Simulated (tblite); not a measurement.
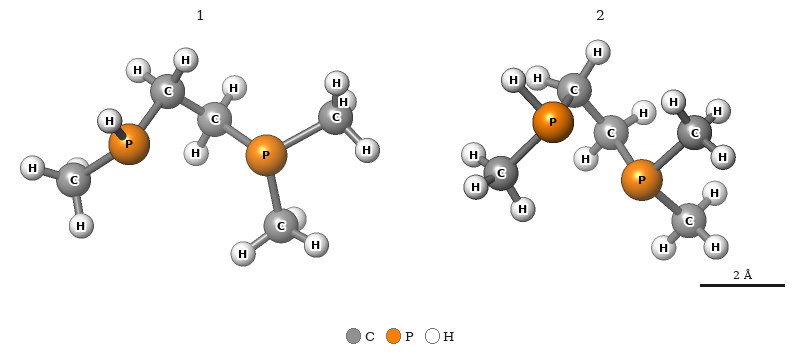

Two geometries of C5H14P2, drawn at one scale. One is the start of a relaxation, the other its converged end. The picture is a ball-and-stick view, seen at a tilt.

The calculation used GFN2-xTB geometry optimisation, gas phase (tblite 0.8.0). 

Q: Which one is relaxed?

A: Structure 2 is the relaxed one. The largest move after the best rigid fit is that of an H atom, 1.66 Å. By element the largest moves are H 1.66 Å, C 1.20 Å, P 0.85 Å. Near-neighbour distances that change, for instance: P–P 3.344 → 2.737 Å, C–P 1.881 → 1.840 Å, C–H 1.127 → 1.089 Å, H–P 1.445 → 1.411 Å. Among the angles between lasting bonds that change: C–P–H 113.6° → 95.0°, C–P–H 111.1° → 94.8°, C–P–C 112.9° → 100.0°. Among other motions, groups turn about C–P by about 45°, C–C by about 35°. The energy falls by 41.0 kcal/mol in 211 geometry steps.

Time and hardware: the GFN2-xTB geometry optimisation behind this (21 atoms in its input) needed 1.3 s (wall time) on one thread of Arm Neoverse V2, with a peak memory of 0.18 GiB. The host was shared with other jobs, which can slow a run.
